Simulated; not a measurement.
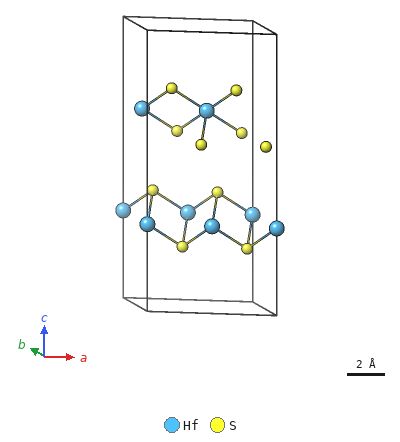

*The input geometry (ball-and-stick view of the 2 × 1 repeat of the cell, with the vacuum cut short, seen slightly off an axis). An atom can appear more than once, as a periodic image.*

Run report: HfS2, geometry relaxation (part 1 of 2)

The run: geometry relaxation of HfS2 (slab, 6 atoms in the cell). Method and program: DFT PBE+D3(BJ), scalar-relativistic, plane waves, PAW, no spin polarisation.

The input holds or restrains some coordinates. Forces given for the steps count only the free coordinates.

Input file
```yaml
crystal:
  lattice:
    - [3.6183553018, 0.0, 0.0]
    - [-1.8091776509, 3.1335876113, 0.0]
    - [0.0, 0.0, 23.3218276979]
  atoms:
    - { symbol: Hf, position: [0.0, 0.0, 0.2553497468] }
    - { symbol: S, position: [0.3333333333, 0.6666666667, 0.3175707702] }
    - { symbol: S, position: [0.6666666667, 0.3333333333, 0.1929522874] }
    - { symbol: Hf, position: [0.1666666667, 0.6666666667, 0.5156486401] }
    - { symbol: S, position: [0.5, 1.3333333333, 0.578043569] }
    - { symbol: S, position: [0.8333333333, 1.0, 0.4534282459] }
basis:
  ecutwfc: 420
kpoints:
  mp_grid: { grid: [9, 9, 1] }
hamiltonian:
  xc: pbe
  dispersion: d3bj
scf:
  occupations: { method: gaussian, width: 0.05 }
output:
  forces: true
  eigenvalues: true
  write_density: true
  write_potential: true
  elf: true
  volumetric_format: npy
relax:
  adjacent_minimum: "off"
  f_tol: 0.003
  max_steps: 20
  constraints: [{ site: 2 }, { sites: [0, 1, 3, 4, 5], fix: xy }]
efield:
  axis: 3
  dipole_correction: true
  ramp_width: 0.04
```

Machine: 1 thread of Intel Xeon @ 2.50GHz (Skylake/Cascade Lake), 176 GiB of memory available, shared host.

Launched with:
```bash
dft run input.yaml --threads 1 --pin off --max-ram 3072MiB --backend cpu --events-out ev --progress --plain --runs-dir out
```

Log
```
Engine: dft, x86_64-unknown-linux-gnu
Pseudopotentials: kind: paw
Pseudopotential: Hf, paw, valence charge 26, recommended cutoff 420 eV (normal), Hf.paw
Pseudopotential: S, paw, valence charge 6, recommended cutoff 420 eV (normal), S.paw
Functional definition: PBE
  parameter kappa = 0.804
  parameter beta = 0.06672455060314922
  exchange = pbe_x(kappa = kappa, mu = beta*pi^2/3)
  correlation = pbe_c(beta = beta)
Crystal: 6 atoms, lattice volume = 264.433 Å³
Basis set: ecut = 420 eV, 5093 PW (Γ), exchange–correlation on 50×50×320 points (8 copies of the dense FFT grid, shifted against one another)
Bands: 46, of which v1, the nominal top of the filled ones, is band 38 counted from 1 (37 counted from 0)
Symmetry: 1 space group operations
k-points: 41 of 81 (time reversal used)
Non-local potential: Hf, projectors of the file, l = 0: 3, l = 1: 2, l = 2: 2, l = 3: 3
Non-local potential: S, projectors of the file, l = 0: 2, l = 1: 2, l = 2: 2
PAW form: soft (Blöchl's): semilocal exchange-correlation on the pseudo side does not see the compensation charge
PAW one-centre angular grid: Hf, 590 points (default); XC on 64 Gauss nodes
PAW one-centre angular grid: S, 110 points (default); XC on 64 Gauss nodes
Initial density: superposition of atomic densities (neutral atoms: chi_scale 0, normalization atom), corrected by the library's trained network
Initial wavefunctions: pseudopotential atomic-orbital guess
Functional: x = pbe(κ = 0.804, μ = 0.2195149727645171), c = pbe(β = 0.06672455060314922)
SCF iter   1: F=—  HF=-35061.997265 eV  |F-HF|=—  |Δ(HF+E_count)|=         —  Δρ=1.10e-3  dr2=3.17e-3  ethr=1.77e-3  p=0.000 e·Å  D=1.44e-5 V/Å  ΔV_dip=-0.00 eV  dr2_dipole=8.15e-11  V_vac-E_F(+/−)=5.74/5.75 eV  ⟨swp⟩=7.5  Hψ=8119  notcnv=0  defer=11
efield: sawtooth ramp at fractional position 0.8655 (placed from the atoms, in the widest stretch of the axis that holds none; the zero of the levels goes with the place), width 0.0400; the density the first Hamiltonian is built on has a dipole p = 0.000 e·Å; the dipole correction subtracts the counter field D = 1.44e-5 V/Å, which shifts the + side's vacuum level by -0.00 eV against the − side's; the planar-averaged density in the ramp window peaks in size at 5.9e-5 e/Å³
preconditioner: auto → Resta (q_TF=auto, 2.216 Å⁻¹)  ε∞=3.3  [insulator: Δε(μ)=1.074 eV  Ē_g=11.711 eV  σ=0.050 eV  W_gap=1.00  n_scr=58 (ndim 8)  ℏωp=17.7 eV  f_vac=0.497  D(μ)=0.00/eV (n_scr^D=0)  ε∞_Penn≈3.3  vacuum switching on, ρ_ref=9.9e-3 e/Å³]
SCF iter   2: F=—  HF=-35061.998203 eV  |F-HF|=—  |Δ(HF+E_count)|=   9.38e-4  Δρ=6.28e-4  dr2=6.60e-4  ethr=4.17e-6  p=0.000 e·Å  D=1.03e-5 V/Å  ΔV_dip=-0.00 eV  dr2_dipole=4.31e-11  V_vac-E_F(+/−)=5.77/5.77 eV  ⟨swp⟩=2.7  Hψ=4241  notcnv=0  defer=39
SCF iter   3: F=—  HF=-35061.998847 eV  |F-HF|=—  |Δ(HF+E_count)|=   6.44e-4  Δρ=2.23e-4  dr2=3.05e-4  ethr=8.68e-7  p=0.000 e·Å  D=9.01e-6 V/Å  ΔV_dip=-0.00 eV  dr2_dipole=9.86e-11  V_vac-E_F(+/−)=5.76/5.76 eV  ⟨swp⟩=2.0  Hψ=2342  notcnv=0  defer=39
SCF iter   4: F=—  HF=-35061.998976 eV  |F-HF|=—  |Δ(HF+E_count)|=   1.29e-4  Δρ=6.06e-5  dr2=3.74e-5  ethr=4.01e-7  p=0.000 e·Å  D=6.08e-6 V/Å  ΔV_dip=-0.00 eV  dr2_dipole=2.20e-11  V_vac-E_F(+/−)=5.77/5.77 eV  ⟨swp⟩=2.1  Hψ=2237  notcnv=0  defer=39
SCF iter   5: F=—  HF=-35061.998984 eV  |F-HF|=—  |Δ(HF+E_count)|=   8.22e-6  Δρ=2.95e-5  dr2=5.94e-6  ethr=4.92e-8  p=0.000 e·Å  D=6.74e-6 V/Å  ΔV_dip=-0.00 eV  dr2_dipole=6.36e-12  V_vac-E_F(+/−)=5.77/5.77 eV  ⟨swp⟩=2.5  Hψ=2784  notcnv=0  defer=39
SCF iter   6: F=—  HF=-35061.998985 eV  |F-HF|=—  |Δ(HF+E_count)|=   6.47e-7  Δρ=1.50e-5  dr2=9.75e-7  ethr=7.81e-9  p=0.000 e·Å  D=6.09e-6 V/Å  ΔV_dip=-0.00 eV  dr2_dipole=2.19e-14  V_vac-E_F(+/−)=5.78/5.78 eV  ⟨swp⟩=2.7  Hψ=3185  notcnv=0  defer=39
SCF iter   7: F=-35061.998985 eV  HF=-35061.998985 eV  |F-HF|=7.01e-8  |Δ(HF+E_count)|=   2.38e-7  Δρ=4.73e-6  dr2=8.95e-8  ethr=2.96e-10  p=0.000 e·Å  D=6.00e-6 V/Å  ΔV_dip=-0.00 eV  dr2_dipole=2.23e-12  V_vac-E_F(+/−)=5.78/5.78 eV  ⟨swp⟩=18.5  Hψ=18794  notcnv=0
SCF 1 converged in 7 iterations: F = -35061.998985 eV  dr2 = 8.95e-8
  Residual-converged pass: ⟨swp⟩=1.0  Hψ=2050  notcnv=0  max |occ|·‖R‖ = 7.1e-9 eV (tolerance 1.0e-8 eV)  dr2=8.95e-8  dr2_onsite=1.53e-7  max |Δocc| = 5.7e-62
  greatest PAW one-centre occupation: 0.999 electrons in one spin orbital (limit 2), on the Hf atom at site 3 (counted from 0), in its partial waves of l = 0
relax step   1: F+E_penalty+E_count = -35061.99898476 eV  Δ(F+E_penalty+E_count) = +0.000e0 eV  max|allowed force component| = 3.266e-2 eV/Å  Δτ_max = 0.0000 Å  (7 SCF iters, dr2 threshold 2.25e-7 eV, accepted)
Initial density: handed on by an earlier stage of this run
Initial wavefunctions: those handed on with the density
iter 1 solved again at ethr=8.88e-5 eV; its pass at ethr=3.10e-3 eV (dr2=6.75e-2 eV) is discarded
SCF iter   1: F=—  HF=-35062.008112 eV  |F-HF|=—  |Δ(HF+E_count)|=         —  Δρ=5.43e-3  dr2=6.88e-2  ethr=8.88e-5  p=0.000 e·Å  D=6.04e-6 V/Å  ΔV_dip=-0.00 eV  dr2_dipole=2.75e-3  V_vac-E_F(+/−)=5.78/5.78 eV  ⟨swp⟩=2.0  Hψ=6465  notcnv=0  defer=100
efield: sawtooth ramp at fractional position 0.8655 (handed on by an earlier solve), width 0.0400; the density the first Hamiltonian is built on has a dipole p = 0.000 e·Å; the dipole correction subtracts the counter field D = 6.04e-6 V/Å, which shifts the + side's vacuum level by -0.00 eV against the − side's; the planar-averaged density in the ramp window peaks in size at 9.8e-8 e/Å³
preconditioner: auto → Resta (q_TF=auto, 2.216 Å⁻¹)  ε∞=3.3  [insulator: Δε(μ)=1.046 eV  Ē_g=11.705 eV  σ=0.050 eV  W_gap=1.00  n_scr=58 (ndim 8)  ℏωp=17.7 eV  f_vac=0.501  D(μ)=0.00/eV (n_scr^D=0)  ε∞_Penn≈3.3  vacuum switching on, ρ_ref=9.9e-3 e/Å³]
SCF iter   2: F=—  HF=-35062.001014 eV  |F-HF|=—  |Δ(HF+E_count)|=   7.10e-3  Δρ=2.64e-3  dr2=1.94e-2  ethr=8.88e-5  p=0.014 e·Å  D=9.24e-3 V/Å  ΔV_dip=-0.22 eV  dr2_dipole=2.42e-3  V_vac-E_F(+/−)=5.61/5.83 eV  ⟨swp⟩=2.1  Hψ=2486  notcnv=0  defer=100
SCF iter   3: F=—  HF=-35062.000133 eV  |F-HF|=—  |Δ(HF+E_count)|=   8.81e-4  Δρ=1.65e-3  dr2=8.81e-3  ethr=2.55e-5  p=-0.002 e·Å  D=-1.45e-3 V/Å  ΔV_dip=0.03 eV  dr2_dipole=9.78e-4  V_vac-E_F(+/−)=5.81/5.77 eV  ⟨swp⟩=2.0  Hψ=3424  notcnv=0  defer=100
SCF iter   4: F=—  HF=-35061.999675 eV  |F-HF|=—  |Δ(HF+E_count)|=   4.59e-4  Δρ=2.16e-4  dr2=1.04e-4  ethr=1.16e-5  p=0.002 e·Å  D=1.07e-3 V/Å  ΔV_dip=-0.02 eV  dr2_dipole=1.95e-5  V_vac-E_F(+/−)=5.77/5.80 eV  ⟨swp⟩=2.0  Hψ=2199  notcnv=0  defer=100
SCF iter   5: F=—  HF=-35061.999724 eV  |F-HF|=—  |Δ(HF+E_count)|=   4.95e-5  Δρ=9.58e-5  dr2=8.33e-5  ethr=1.37e-7  p=-0.000 e·Å  D=-1.22e-4 V/Å  ΔV_dip=0.00 eV  dr2_dipole=1.78e-5  V_vac-E_F(+/−)=5.79/5.78 eV  ⟨swp⟩=2.8  Hψ=3280  notcnv=0  defer=100
SCF iter   6: F=—  HF=-35061.999754 eV  |F-HF|=—  |Δ(HF+E_count)|=   2.94e-5  Δρ=5.14e-5  dr2=4.08e-6  ethr=1.10e-7  p=0.001 e·Å  D=3.83e-4 V/Å  ΔV_dip=-0.01 eV  dr2_dipole=1.84e-7  V_vac-E_F(+/−)=5.78/5.79 eV  ⟨swp⟩=2.0  Hψ=2186  notcnv=0  defer=100
SCF iter   7: F=—  HF=-35061.999795 eV  |F-HF|=—  |Δ(HF+E_count)|=   4.12e-5  Δρ=1.23e-5  dr2=1.00e-6  ethr=5.37e-9  p=0.000 e·Å  D=2.96e-4 V/Å  ΔV_dip=-0.01 eV  dr2_dipole=1.68e-8  V_vac-E_F(+/−)=5.78/5.79 eV  ⟨swp⟩=2.1  Hψ=3227  notcnv=0  defer=100
iter 8 did not close the SCF: its close was put off until two iterations running show no level that it waits for move by more than its bar (scf_convergence_deferred on its scf_iter line)
SCF iter   8: F=-35061.999795 eV  HF=-35061.999795 eV  |F-HF|=2.07e-9  |Δ(HF+E_count)|=   8.07e-8  Δρ=4.11e-6  dr2=2.67e-8  ethr=8.77e-11  p=0.000 e·Å  D=3.07e-4 V/Å  ΔV_dip=-0.01 eV  dr2_dipole=1.80e-10  V_vac-E_F(+/−)=5.78/5.79 eV  ⟨swp⟩=17.2  Hψ=17346  notcnv=0
iter 9 did not close the SCF: its close was put off until two iterations running show no level that it waits for move by more than its bar (scf_convergence_deferred on its scf_iter line)
SCF iter   9: F=-35061.999795 eV  HF=-35061.999795 eV  |F-HF|=1.27e-9  |Δ(HF+E_count)|=   1.10e-8  Δρ=1.76e-6  dr2=6.62e-9  ethr=3.51e-11  p=0.000 e·Å  D=3.02e-4 V/Å  ΔV_dip=-0.01 eV  dr2_dipole=1.17e-12  V_vac-E_F(+/−)=5.78/5.79 eV  ⟨swp⟩=7.0  Hψ=13809  notcnv=0
SCF iter  10: F=-35061.999795 eV  HF=-35061.999795 eV  |F-HF|=8.00e-10  |Δ(HF+E_count)|=   4.28e-9  Δρ=6.58e-7  dr2=1.26e-9  ethr=8.71e-12  p=0.000 e·Å  D=3.00e-4 V/Å  ΔV_dip=-0.01 eV  dr2_dipole=8.24e-12  V_vac-E_F(+/−)=5.78/5.79 eV  ⟨swp⟩=6.3  Hψ=12526  notcnv=0
SCF 2 converged in 10 iterations: F = -35061.999795 eV  dr2 = 1.26e-9
  greatest PAW one-centre occupation: 0.999 electrons in one spin orbital (limit 2), on the Hf atom at site 0 (counted from 0), in its partial waves of l = 0
relax step   2: F+E_penalty+E_count = -35061.99979467 eV  Δ(F+E_penalty+E_count) = -8.099e-4 eV  max|allowed force component| = 8.438e-2 eV/Å  Δτ_max = 0.1233 Å  (10 SCF iters, accepted)
SCF iter   1: F=—  HF=-35062.000802 eV  |F-HF|=—  |Δ(HF+E_count)|=         —  Δρ=7.80e-4  dr2=1.74e-3  ethr=1.95e-5  p=0.000 e·Å  D=3.00e-4 V/Å  ΔV_dip=-0.01 eV  dr2_dipole=4.00e-5  V_vac-E_F(+/−)=5.78/5.79 eV  ⟨swp⟩=2.4  Hψ=3707  notcnv=0  defer=100
efield: sawtooth ramp at fractional position 0.8655 (handed on by an earlier solve), width 0.0400; the density the first Hamiltonian is built on has a dipole p = 0.000 e·Å; the dipole correction subtracts the counter field D = 3.00e-4 V/Å, which shifts the + side's vacuum level by -0.01 eV against the − side's; the planar-averaged density in the ramp window peaks in size at 9.6e-8 e/Å³
preconditioner: auto → Resta (q_TF=auto, 2.216 Å⁻¹)  ε∞=3.3  [insulator: Δε(μ)=1.054 eV  Ē_g=11.710 eV  σ=0.050 eV  W_gap=1.00  n_scr=58 (ndim 8)  ℏωp=17.7 eV  f_vac=0.500  D(μ)=0.00/eV (n_scr^D=0)  ε∞_Penn≈3.3  vacuum switching on, ρ_ref=9.9e-3 e/Å³]
SCF iter   2: F=—  HF=-35062.000582 eV  |F-HF|=—  |Δ(HF+E_count)|=   2.20e-4  Δρ=3.76e-4  dr2=4.08e-4  ethr=2.29e-6  p=-0.001 e·Å  D=-8.60e-4 V/Å  ΔV_dip=0.02 eV  dr2_dipole=2.32e-5  V_vac-E_F(+/−)=5.80/5.78 eV  ⟨swp⟩=2.0  Hψ=2633  notcnv=0  defer=100
SCF iter   3: F=—  HF=-35062.000688 eV  |F-HF|=—  |Δ(HF+E_count)|=   1.06e-4  Δρ=2.33e-4  dr2=1.67e-4  ethr=5.37e-7  p=0.000 e·Å  D=1.75e-4 V/Å  ΔV_dip=-0.00 eV  dr2_dipole=9.68e-6  V_vac-E_F(+/−)=5.78/5.78 eV  ⟨swp⟩=2.2  Hψ=3258  notcnv=0  defer=100
SCF iter   4: F=—  HF=-35062.000680 eV  |F-HF|=—  |Δ(HF+E_count)|=   7.58e-6  Δρ=4.14e-5  dr2=7.75e-6  ethr=2.20e-7  p=-0.000 e·Å  D=-1.66e-4 V/Å  ΔV_dip=0.00 eV  dr2_dipole=1.19e-6  V_vac-E_F(+/−)=5.79/5.78 eV  ⟨swp⟩=2.0  Hψ=2192  notcnv=0  defer=100
SCF iter   5: F=—  HF=-35062.000681 eV  |F-HF|=—  |Δ(HF+E_count)|=   3.27e-7  Δρ=1.57e-5  dr2=8.79e-7  ethr=1.02e-8  p=0.000 e·Å  D=3.03e-5 V/Å  ΔV_dip=-0.00 eV  dr2_dipole=1.61e-7  V_vac-E_F(+/−)=5.78/5.78 eV  ⟨swp⟩=2.5  Hψ=2965  notcnv=0  defer=100
SCF iter   6: F=-35062.000681 eV  HF=-35062.000681 eV  |F-HF|=1.01e-7  |Δ(HF+E_count)|=   5.47e-8  Δρ=7.19e-6  dr2=1.58e-7  ethr=5.86e-10  p=-0.000 e·Å  D=-2.87e-5 V/Å  ΔV_dip=0.00 eV  dr2_dipole=3.37e-8  V_vac-E_F(+/−)=5.78/5.78 eV  ⟨swp⟩=17.7  Hψ=17092  notcnv=0
SCF 3 converged in 6 iterations: F = -35062.000681 eV  dr2 = 1.58e-7
  Residual-converged pass: ⟨swp⟩=1.0  Hψ=2050  notcnv=0  max |occ|·‖R‖ = 7.0e-9 eV (tolerance 1.0e-8 eV)  dr2=1.58e-7  dr2_onsite=2.86e-8  max |Δocc| = 1.5e-59
relax step   3: F+E_penalty+E_count = -35062.00068065 eV  Δ(F+E_penalty+E_count) = -8.860e-4 eV  max|allowed force component| = 2.997e-3 eV/Å  Δτ_max = 0.0188 Å  (6 SCF iters, dr2 threshold 4.45e-7 eV, accepted)
iter 1 solved again at ethr=2.13e-10 eV; its pass at ethr=3.10e-3 eV (dr2=1.62e-7 eV) is discarded
SCF iter   1: F=—  HF=-35062.000600 eV  |F-HF|=—  |Δ(HF+E_count)|=         —  Δρ=7.20e-6  dr2=1.62e-7  ethr=2.13e-10  p=-0.000 e·Å  D=-2.87e-5 V/Å  ΔV_dip=0.00 eV  dr2_dipole=3.53e-8  V_vac-E_F(+/−)=5.78/5.78 eV  ⟨swp⟩=1.0  Hψ=4756  notcnv=0
efield: sawtooth ramp at fractional position 0.8655 (handed on by an earlier solve), width 0.0400; the density the first Hamiltonian is built on has a dipole p = -0.000 e·Å; the dipole correction subtracts the counter field D = -2.87e-5 V/Å, which shifts the + side's vacuum level by +0.00 eV against the − side's; the planar-averaged density in the ramp window peaks in size at 9.8e-8 e/Å³
preconditioner: auto → Resta (q_TF=auto, 2.216 Å⁻¹)  ε∞=3.3  [insulator: Δε(μ)=1.057 eV  Ē_g=11.710 eV  σ=0.050 eV  W_gap=1.00  n_scr=58 (ndim 8)  ℏωp=17.7 eV  f_vac=0.500  D(μ)=0.00/eV (n_scr^D=0)  ε∞_Penn≈3.3  vacuum switching on, ρ_ref=9.9e-3 e/Å³]
SCF iter   2: F=—  HF=-35062.000681 eV  |F-HF|=—  |Δ(HF+E_count)|=   8.06e-5  Δρ=4.01e-6  dr2=6.26e-8  ethr=2.13e-10  p=0.000 e·Å  D=7.55e-6 V/Å  ΔV_dip=-0.00 eV  dr2_dipole=1.19e-8  V_vac-E_F(+/−)=5.78/5.78 eV  ⟨swp⟩=2.0  Hψ=3110  notcnv=0
SCF iter   3: F=—  HF=-35062.000681 eV  |F-HF|=—  |Δ(HF+E_count)|=   4.75e-9  Δρ=2.61e-6  dr2=1.13e-8  ethr=8.24e-11  p=-0.000 e·Å  D=-7.41e-6 V/Å  ΔV_dip=0.00 eV  dr2_dipole=8.49e-10  V_vac-E_F(+/−)=5.78/5.78 eV  ⟨swp⟩=2.0  Hψ=2174  notcnv=0
SCF iter   4: F=-35062.000681 eV  HF=-35062.000681 eV  |F-HF|=7.13e-10  |Δ(HF+E_count)|=   1.20e-8  Δρ=7.96e-7  dr2=1.86e-9  ethr=1.18e-11  p=-0.000 e·Å  D=-3.97e-7 V/Å  ΔV_dip=0.00 eV  dr2_dipole=1.49e-10  V_vac-E_F(+/−)=5.78/5.78 eV  ⟨swp⟩=8.5  Hψ=12358  notcnv=0
SCF 4 converged in 4 iterations: F = -35062.000681 eV  dr2 = 1.86e-9
relax step   4: F+E_penalty+E_count = -35062.00068078 eV  Δ(F+E_penalty+E_count) = -1.335e-7 eV  max|allowed force component| = 3.098e-3 eV/Å  Δτ_max = 0.0000 Å  (4 SCF iters, accepted)
SCF iter   1: F=—  HF=-35062.000598 eV  |F-HF|=—  |Δ(HF+E_count)|=         —  Δρ=3.39e-4  dr2=2.59e-4  ethr=4.07e-6  p=-0.000 e·Å  D=-4.00e-7 V/Å  ΔV_dip=0.00 eV  dr2_dipole=1.26e-5  V_vac-E_F(+/−)=5.78/5.78 eV  ⟨swp⟩=2.0  Hψ=3553  notcnv=0  defer=100
efield: sawtooth ramp at fractional position 0.8655 (handed on by an earlier solve), width 0.0400; the density the first Hamiltonian is built on has a dipole p = -0.000 e·Å; the dipole correction subtracts the counter field D = -4.00e-7 V/Å, which shifts the + side's vacuum level by +0.00 eV against the − side's; the planar-averaged density in the ramp window peaks in size at 1.0e-7 e/Å³
preconditioner: auto → Resta (q_TF=auto, 2.216 Å⁻¹)  ε∞=3.3  [insulator: Δε(μ)=1.059 eV  Ē_g=11.710 eV  σ=0.050 eV  W_gap=1.00  n_scr=58 (ndim 8)  ℏωp=17.7 eV  f_vac=0.500  D(μ)=0.00/eV (n_scr^D=0)  ε∞_Penn≈3.3  vacuum switching on, ρ_ref=9.9e-3 e/Å³]
SCF iter   2: F=—  HF=-35062.000569 eV  |F-HF|=—  |Δ(HF+E_count)|=   2.88e-5  Δρ=1.66e-4  dr2=7.26e-5  ethr=3.41e-7  p=-0.001 e·Å  D=-6.35e-4 V/Å  ΔV_dip=0.01 eV  dr2_dipole=1.03e-5  V_vac-E_F(+/−)=5.79/5.78 eV  ⟨swp⟩=2.0  Hψ=2680  notcnv=0  defer=99
SCF iter   3: F=—  HF=-35062.000671 eV  |F-HF|=—  |Δ(HF+E_count)|=   1.02e-4  Δρ=1.02e-4  dr2=3.37e-5  ethr=9.55e-8  p=0.000 e·Å  D=7.83e-5 V/Å  ΔV_dip=-0.00 eV  dr2_dipole=4.08e-6  V_vac-E_F(+/−)=5.78/5.78 eV  ⟨swp⟩=2.0  Hψ=3242  notcnv=0  defer=99
SCF iter   4: F=—  HF=-35062.000666 eV  |F-HF|=—  |Δ(HF+E_count)|=   5.36e-6  Δρ=1.30e-5  dr2=3.64e-7  ethr=4.43e-8  p=-0.000 e·Å  D=-6.51e-5 V/Å  ΔV_dip=0.00 eV  dr2_dipole=8.19e-8  V_vac-E_F(+/−)=5.78/5.78 eV  ⟨swp⟩=2.0  Hψ=2188  notcnv=0  defer=99
SCF iter   5: F=—  HF=-35062.000711 eV  |F-HF|=—  |Δ(HF+E_count)|=   4.50e-5  Δρ=5.71e-6  dr2=3.09e-7  ethr=4.78e-10  p=0.000 e·Å  D=9.21e-6 V/Å  ΔV_dip=-0.00 eV  dr2_dipole=5.87e-8  V_vac-E_F(+/−)=5.78/5.78 eV  ⟨swp⟩=2.8  Hψ=3319  notcnv=0  defer=99
SCF iter   6: F=—  HF=-35062.000711 eV  |F-HF|=—  |Δ(HF+E_count)|=   2.87e-8  Δρ=3.08e-6  dr2=1.57e-8  ethr=4.06e-10  p=-0.000 e·Å  D=-1.86e-5 V/Å  ΔV_dip=0.00 eV  dr2_dipole=4.08e-10  V_vac-E_F(+/−)=5.78/5.78 eV  ⟨swp⟩=2.0  Hψ=2171  notcnv=0  defer=99
SCF iter   7: F=-35062.000711 eV  HF=-35062.000711 eV  |F-HF|=1.50e-9  |Δ(HF+E_count)|=   9.18e-9  Δρ=6.16e-7  dr2=2.35e-9  ethr=1.18e-11  p=-0.000 e·Å  D=-1.30e-5 V/Å  ΔV_dip=0.00 eV  dr2_dipole=9.67e-14  V_vac-E_F(+/−)=5.78/5.78 eV  ⟨swp⟩=14.5  Hψ=14087  notcnv=0
SCF 5 converged in 7 iterations: F = -35062.000711 eV  dr2 = 2.35e-9
relax step   5: F+E_penalty+E_count = -35062.00071095 eV  Δ(F+E_penalty+E_count) = -3.017e-5 eV  max|allowed force component| = 8.141e-4 eV/Å  Δτ_max = 0.0075 Å  (7 SCF iters, accepted)
```

Run time: the PBE+D3(BJ) relaxation behind this (6 atoms in its input) took 5.1 min on one thread of Intel Xeon Platinum 8259CL (Skylake/Cascade Lake). The machine was shared with other jobs. The program was a development build.
